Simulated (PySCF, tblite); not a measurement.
# C4H6BrFSi: geometry, infrared bands and NMR shifts

Wanted: the infrared bands and NMR shifts of C4H6BrFSi (`FC1=C([SiH2]CBr)C1`), by calculation.

Computed with tblite 0.8.0 and PySCF 2.14.0, with density-fitted response routines of our own, on a single molecule in the gas phase. Atoms are numbered from 0 throughout.

### 1 Starting geometry

13 atoms, charge 0, multiplicity 1; geometry from: force field or distance geometry start.

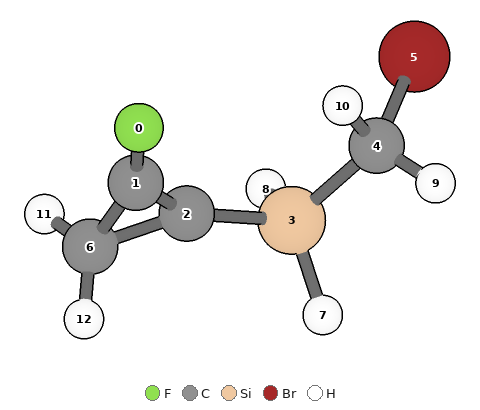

The starting geometry (fluorine green, carbon grey, silicon light orange, bromine red, hydrogen white), atoms numbered; sticks join atoms by distance.

### 2 Geometry optimisation with GFN2-xTB

The job: settings as JSON, then the geometry in Å.

```
{"job": {"kind": "relax", "xc": "GFN2-xTB", "basis": "xTB"}, "charge": 0, "multiplicity": 1}
F     -1.831700     2.092600    -0.877200
C     -1.743800     0.823500    -0.380100
C     -0.859600    -0.090900     0.056500
Si     0.836200    -0.697700     0.423100
C      2.024000     0.635200    -0.031100
Br     3.258200    -0.107800    -1.354600
C     -2.318400    -0.462100     0.079800
H      0.954500    -1.118800     1.828400
H      1.004400    -1.911400    -0.417100
H      2.559900     1.066600     0.846600
H      1.461300     1.460900    -0.556300
H     -2.601300    -1.160100    -0.733600
H     -2.748300    -0.529500     1.098000
```

The run is started by

```sh
> OMP_NUM_THREADS=1 python probes_run.py task.json out
```

The driver reads the jobs from task.json and runs them one after another.

Standard output:

```text
step      E/eV     max force
  0    -599.82243    2.569
  1    -600.04032    1.823
  2    -600.10047    1.704
  3    -600.15362    0.626
  4    -600.19846    0.505
  5    -600.21298    0.398
  6    -600.23042    0.296
  7    -600.23727    0.233
  8    -600.24527    0.287
  9    -600.25266    0.264
 10    -600.25995    0.207
 11    -600.26453    0.185
 12    -600.26742    0.130
 13    -600.26954    0.114
 14    -600.27127    0.108
 15    -600.27254    0.087
 16    -600.27346    0.073
 17    -600.27430    0.075
 18    -600.27511    0.068
 19    -600.27573    0.070
 20    -600.27609    0.044
 21    -600.27635    0.043
 22    -600.27665    0.055
 23    -600.27703    0.062
 24    -600.27735    0.054
 25    -600.27752    0.029
 26    -600.27761    0.025
 27    -600.27771    0.032
 28    -600.27783    0.041
 29    -600.27792    0.031
 30    -600.27799    0.024
 31    -600.27804    0.025
 32    -600.27812    0.035
 33    -600.27824    0.047
 34    -600.27836    0.043
 35    -600.27847    0.028
 36    -600.27855    0.025
 37    -600.27864    0.034
 38    -600.27877    0.044
 39    -600.27894    0.044
 40    -600.27915    0.045
 41    -600.27934    0.043
 42    -600.27953    0.045
 43    -600.27974    0.043
 44    -600.28002    0.047
 45    -600.28045    0.074
 46    -600.28103    0.083
 47    -600.28167    0.062
 48    -600.28224    0.045
 49    -600.28265    0.048
 50    -600.28304    0.055
 51    -600.28366    0.067
 52    -600.28468    0.098
 53    -600.27128    0.498
 54    -600.28587    0.094
 55    -600.28677    0.097
 56    -600.28944    0.298
 57    -600.29210    0.095
 58    -600.29402    0.103
 59    -600.29461    0.387
 60    -600.29984    0.108
 61    -600.30224    0.111
 62    -600.30512    0.354
 63    -600.31061    0.129
 64    -600.31273    0.130
 65    -600.31597    0.200
 66    -600.31811    0.129
 67    -600.32010    0.109
 68    -600.32300    0.082
 69    -600.32435    0.089
 70    -600.32556    0.100
 71    -600.32698    0.129
 72    -600.32845    0.114
 73    -600.33005    0.106
 74    -600.33128    0.102
 75    -600.33192    0.051
 76    -600.33216    0.076
 77    -600.33247    0.046
 78    -600.33275    0.038
 79    -600.33321    0.046
 80    -600.33353    0.046
 81    -600.33401    0.050
 82    -600.33448    0.055
 83    -600.33491    0.054
 84    -600.33521    0.038
 85    -600.33547    0.041
 86    -600.33565    0.035
 87    -600.33579    0.031
 88    -600.33593    0.032
 89    -600.33613    0.038
 90    -600.33641    0.048
 91    -600.33676    0.056
 92    -600.33717    0.055
 93    -600.33750    0.046
 94    -600.33778    0.031
 95    -600.33791    0.020
 96    -600.33798    0.021
 97    -600.33804    0.021
 98    -600.33812    0.021
 99    -600.33821    0.019
100    -600.33829    0.017
101    -600.33838    0.020
102    -600.33849    0.026
103    -600.33860    0.025
104    -600.33869    0.017
105    -600.33874    0.014
106    -600.33876    0.014
107    -600.33878    0.014
108    -600.33881    0.016
109    -600.33885    0.021
110    -600.33892    0.028
111    -600.33903    0.030
112    -600.33915    0.027
113    -600.33924    0.021
114    -600.33929    0.016
115    -600.33931    0.010
```

Along the way: (not every step is listed)

```csv
step,energy from step 0 (eV),largest force (eV/Å)
0,0.0000,2.5690
1,-0.2179,1.8233
2,-0.2780,1.7040
3,-0.3312,0.6257
4,-0.3760,0.5045
5,-0.3905,0.3978
6,-0.4080,0.2964
7,-0.4148,0.2327
8,-0.4228,0.2867
18,-0.4527,0.0683
28,-0.4554,0.0411
38,-0.4563,0.0438
48,-0.4598,0.0447
58,-0.4716,0.1026
68,-0.5006,0.0817
78,-0.5103,0.0384
88,-0.5135,0.0322
98,-0.5157,0.0210
108,-0.5164,0.0158
110,-0.5165,0.0276
111,-0.5166,0.0302
112,-0.5167,0.0272
113,-0.5168,0.0208
114,-0.5169,0.0159
115,-0.5169,0.0102
```

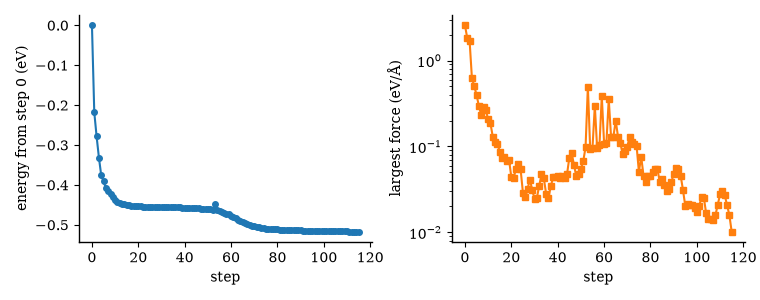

Energy and largest force along the relaxation.

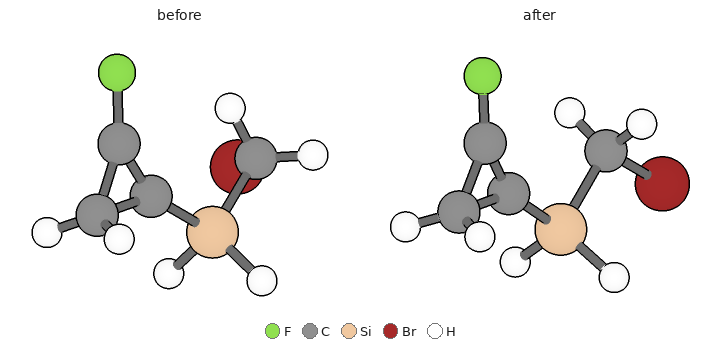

Before and after, at one scale.

Distances of close pairs at the start and the end, largest changes first:

```csv
bond,before (Å),after (Å),change (Å)
Si3–C4,1.842,1.910,+0.067
F0–C1,1.366,1.316,-0.050
C1–C2,1.345,1.302,-0.043
C4–H10,1.129,1.087,-0.042
C2–C6,1.505,1.544,+0.038
C4–H9,1.115,1.087,-0.028
C6–H11,1.109,1.084,-0.025
C6–H12,1.107,1.084,-0.023
```

The end geometry stands in the next job.

### 3 Harmonic vibrations with GFN2-xTB

The job: settings as JSON, then the geometry in Å.

```
{"job": {"kind": "ir", "xc": "GFN2-xTB", "basis": "xTB"}, "charge": 0, "multiplicity": 1}
F     -1.969074     2.085580    -0.556321
C     -1.732974     0.842900    -0.192926
C     -0.880410    -0.108499     0.056127
Si     0.832912    -0.807773     0.196046
C      2.012368     0.627177    -0.247245
Br     3.851549    -0.024539    -0.131173
C     -2.385748    -0.413430     0.210242
H      1.103699    -1.233131     1.569919
H      1.023427    -1.892160    -0.768127
H      1.944031     1.468785     0.437209
H      1.883954     0.993543    -1.262512
H     -2.879322    -1.029307    -0.532619
H     -2.808799    -0.508659     1.203653
```

Standard output:

```text
mode    cm-1     km/mol
  1      30.9      0.86
  2      44.4      6.06
  3      48.6      2.59
  4     128.5      1.58
  5     178.2      1.69
  6     199.4      4.26
  7     350.5      5.37
  8     378.3     14.76
  9     460.0     61.52
 10     552.1     10.34
 11     568.0     52.22
 12     571.0     21.81
 13     701.5    179.41
 14     727.0     54.24
 15     728.6     83.65
 16     742.2    252.59
 17     766.2    183.94
 18     968.6      1.49
 19    1030.0     20.98
 20    1038.6      4.18
 21    1073.9      8.27
 22    1136.1     64.36
 23    1170.0      4.49
 24    1251.6     69.49
 25    1427.1     17.51
 26    1480.4      1.04
 27    1931.4    376.71
 28    2269.5    305.31
 29    2277.3    107.88
 30    3010.3      9.95
 31    3011.4      6.72
 32    3019.3     36.36
 33    3030.7     42.12
```

Which atoms move in the most intense modes:

```
cm⁻¹  km/mol                      atoms
 702   179.4           H8 30 %, H7 29 %
 729    83.7  C2 24 %, F0 24 %, C4 14 %
 742   252.6          C4 37 %, Si3 30 %
 766   183.9           H7 45 %, H8 45 %
1252    69.5  C1 42 %, C6 24 %, C2 21 %
1931   376.7           C1 54 %, C2 41 %
2270   305.3           H8 50 %, H7 46 %
2277   107.9           H7 51 %, H8 47 %
```

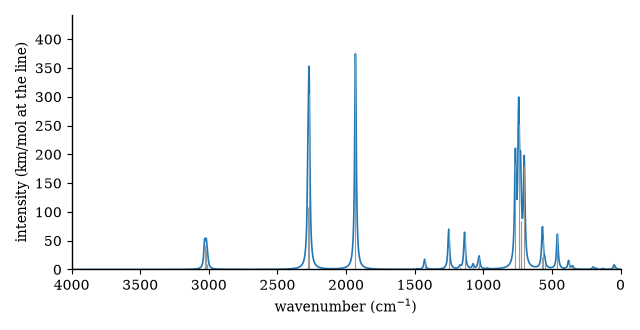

The infrared spectrum from these modes, unscaled. Lines are broadened to a width of 14 cm⁻¹ (Lorentzian).

### 4 Nuclear shieldings: PBE0/pcSseg-1

The job, as its differences from that of step 3:

```diff
@@ -1,2 +1,2 @@
-{"job": {"kind": "ir", "xc": "GFN2-xTB", "basis": "xTB"}, "charge": 0, "multiplicity": 1}
+{"job": {"kind": "nmr", "xc": "PBE0", "basis": "pcSseg-1"}, "charge": 0, "multiplicity": 1}
 F     -1.969074     2.085580    -0.556321
```

Level: GIAO PBE0/pcSseg-1 NMR shielding, non-relativistic, gas phase.

Standard output:

```text
coarse grid: 54600 points
cycle   1  E = -3118.3668237145  dE = -3.299e-01  |g| = 8.111e-01  |ddm| = 3.405e+00
cycle   2  E = -3118.3404658048  dE =  2.636e-02  |g| = 6.796e-01  |ddm| = 7.230e-01
cycle   3  E = -3118.3984518502  dE = -5.799e-02  |g| = 2.778e-01  |ddm| = 5.794e-01
cycle   4  E = -3118.4156143755  dE = -1.716e-02  |g| = 8.138e-02  |ddm| = 2.593e-01
cycle   5  E = -3118.4169671340  dE = -1.353e-03  |g| = 2.037e-02  |ddm| = 7.424e-02
cycle   6  E = -3118.4170285435  dE = -6.141e-05  |g| = 4.010e-03  |ddm| = 1.674e-02
cycle   7  E = -3118.4170316848  dE = -3.141e-06  |g| = 1.156e-03  |ddm| = 4.491e-03
final grid: 113672 points
cycle   8  E = -3118.4170424103  dE =  2.093e-07  |g| = 1.583e-03  |ddm| = 2.500e-03
cycle   9  E = -3118.4170418916  dE =  5.187e-07  |g| = 2.291e-03  |ddm| = 2.985e-03
cycle  10  E = -3118.4170429652  dE = -1.074e-06  |g| = 1.828e-04  |ddm| = 1.751e-03
cycle  11  E = -3118.4170429711  dE = -5.885e-09  |g| = 2.339e-05  |ddm| = 1.510e-04
cycle  12  E = -3118.4170429712  dE = -1.000e-10  |g| = 1.030e-05  |ddm| = 2.681e-05
converged SCF energy = -3118.4170429712

GIAO shielding tensors (ppm)
atom      isotropic    diamagn.    paramagn.     s11        s22        s33       span
  0 F      296.935     472.679    -175.744    141.723    242.754    506.327    364.604
  1 C        8.527     253.437    -244.910   -145.915     55.044    116.451    262.367
  2 C      109.805     259.597    -149.792     14.244    139.465    175.705    161.461
  3 Si     406.754     879.891    -473.137    386.084    387.662    446.516     60.433
  4 C      165.909     251.640     -85.731    146.259    151.054    200.414     54.155
  5 Br    2454.763    3120.202    -665.438   2118.142   2174.342   3071.806    953.665
  6 C      164.109     253.750     -89.641    126.512    155.620    210.194     83.682
  7 H       27.154      28.385      -1.231     23.130     26.596     31.735      8.605
  8 H       27.150      28.378      -1.228     23.144     26.596     31.711      8.567
  9 H       28.791      30.376      -1.584     21.376     28.197     36.801     15.425
 10 H       28.782      30.387      -1.605     21.341     28.181     36.823     15.483
 11 H       29.793      29.945      -0.152     24.677     27.468     37.235     12.558
 12 H       29.790      29.967      -0.177     24.680     27.476     37.213     12.533
```

Wall time 24 s (1 thread of Intel Xeon Platinum 8488C, shared host); peak memory 0.96 GiB.

Shifts follow as δ = σ(reference) − σ, with reference shieldings (ppm) from runs at the same level and on the same kind of geometry: 1H TMS 31.72, 13C TMS 186.9, 29Si TMS 349.2, 19F CFCl3 170.9, 79Br HBr 2622. The references are single molecules in the gas phase, so shifts against H2O, NH3, PH3, H3PO4 or CFCl3 are not on the usual liquid scales and can be off by tens of ppm. Atoms listed in one row are averaged.

```csv
atoms,environment,σ (ppm),δ (ppm),δ scaled to CDCl3
C1,fully substituted alkene carbon,8.5,178.4,172.2
C2,fully substituted alkene carbon,109.8,77.1,73.4
C6,three-membered-ring carbon,164.1,22.8,20.4
C4,sp3 CH2 bonded to Br and Si,165.9,21.0,3.7
"H7, H8",hydrogen on a silicon bonded to 2 C,27.15,4.57,–
"H9, H10",hydrogen on an sp3 CH2 bonded to Br and Si,28.79,2.93,2.87
"H11, H12",hydrogen on a three-membered-ring carbon,29.79,1.93,1.92
F0,vinylic fluorine,296.9,-126.0,–
Si3,"silicon bonded to 2 C, 2 H",406.8,-57.6,–
Br5,bromine bonded to C,2455,167,–
```

The scaled column applies a straight-line fit of computed shieldings to shifts measured in CDCl3, with any fitted terms for Cl, Br or S neighbours, and one for carbons that bear F (root-mean-square error 0.16 ppm for H, 1.9 ppm for C).

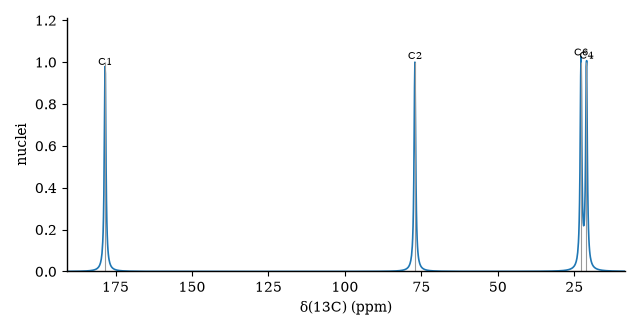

13C lines at the computed shifts, without couplings. Lines are broadened to a width of 0.63 ppm (Lorentzian).

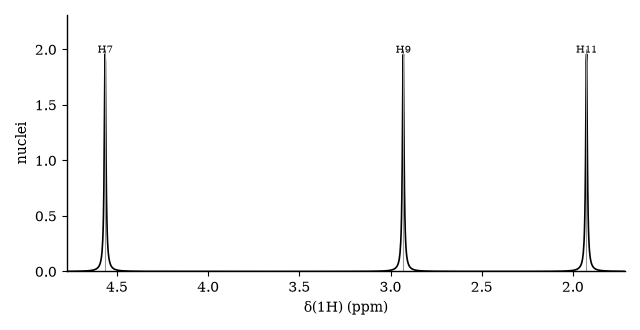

1H lines at the computed shifts, without couplings. Lines are broadened to a width of 0.01 ppm (Lorentzian).

The run also stored atomic charges by several schemes (e):

| atoms | Mulliken | IAO | Hirshfeld | ESP fit |
| --- | --- | --- | --- | --- |
| F0 | -0.21 | -0.22 | -0.05 | -0.13 |
| C1 | 0.27 | 0.31 | 0.09 | 0.25 |
| C2 | -0.45 | -0.37 | -0.13 | -0.17 |
| Si3 | 0.75 | 0.79 | 0.34 | 0.49 |
| C4 | -0.49 | -0.58 | -0.14 | -0.72 |
| Br5 | -0.19 | -0.06 | -0.05 | -0.06 |
| C6 | -0.18 | -0.27 | -0.09 | -0.29 |

ESP fit charges:

F0 -0.13; C1 0.25; C2 -0.17; Si3 0.49; C4 -0.72; Br5 -0.06; C6 -0.29; H7 -0.07; H8 -0.07; H9 0.28; H10 0.28; H11 0.11; H12 0.11

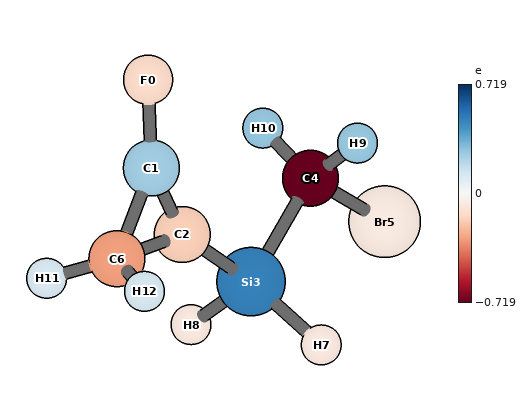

ESP fit charges, as colours on the atoms.

Mayer bond orders: F0–C1 1.05, C1–C2 1.73, C2–Si3 0.85, Si3–C4 0.85, C4–Br5 0.98, C2–C6 0.81, C6–C1 1.04.

Ring of atoms C1, C2, C6: NICS(0) -31.0, NICS(1) -5.7, NICS(1)zz -10.2 ppm (means of both faces).

In rings of three or four atoms NICS is ruled by the nearby σ bonds, so it says little on aromaticity.

### 5 Summary of results

| quantity | value |
| --- | --- |
| strongest single infrared mode (GFN2-xTB) | 1931 cm⁻¹, 377 km/mol |
| zero-point energy (GFN2-xTB) | 51.9 kcal/mol |
| 13C shifts against TMS (PBE0/pcSseg-1) | 178.4, 77.1, 22.8, 21.0 ppm |
| 1H shifts against TMS (PBE0/pcSseg-1, means over atoms taken as alike) | 4.57, 2.93, 1.93 ppm |
| 19F shifts against CFCl3 (PBE0/pcSseg-1) | -126.0 ppm |
| 29Si shifts against TMS (PBE0/pcSseg-1) | -57.6 ppm |
| 79Br shifts against HBr (PBE0/pcSseg-1) | 167 ppm |

**Reading.** Relaxing lowered the energy by 0.517 eV in 115 steps; the close pair that moved most is Si3–C4, from 1.842 to 1.910 Å. No mode is imaginary among the 33: a minimum at this level. The strongest single mode, at 1931 cm⁻¹, moves mainly C1 and C2. GFN2-xTB is a fitted tight-binding method: band positions and strengths are rough. Its intensities can rank the bands wrongly. C4 stands next to heavy halogen, whose spin-orbit shielding this run leaves out, so the computed shift lies too far downfield, most of all for carbon beside Br or I. At PBE0/pcSseg-1: The widest tensor belongs to Br5: span 954 ppm, with a paramagnetic part of -665 ppm. Spin-orbit coupling is left out, which matters for shieldings and couplings at and beside the heavy atoms.
